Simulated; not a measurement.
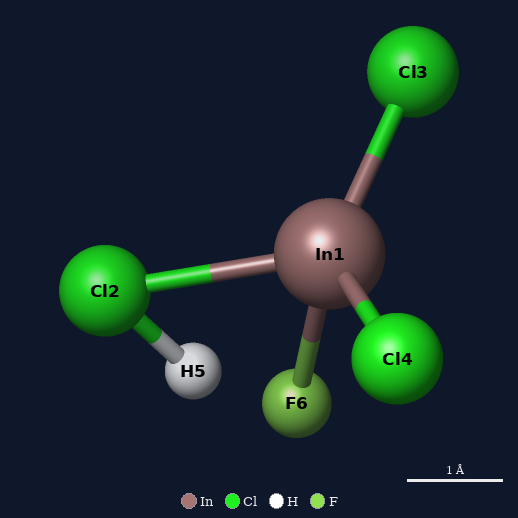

(Drawn from a calculation with the program.)

Orthographic view with a scale bar. Geometry: start.

Reconstruct the coordinates (Å) as seen: x to the right, y up, z towards the viewer, origin at the mean of the atomic positions.

```xyz
6
Cl3FHIn
In   0.43   0.40   0.46
Cl  -1.95   0.01  -0.09
Cl   1.31   2.32  -0.47
Cl   1.14  -0.71   2.35
H   -1.01  -0.84  -0.97
F    0.08  -1.18  -1.28
```

The PBE0-D4/def2-SVP run behind this (6 atoms in its input) took 19 s of wall time on 8 threads of Arm Neoverse V2. The host was shared, and the program was a development build.
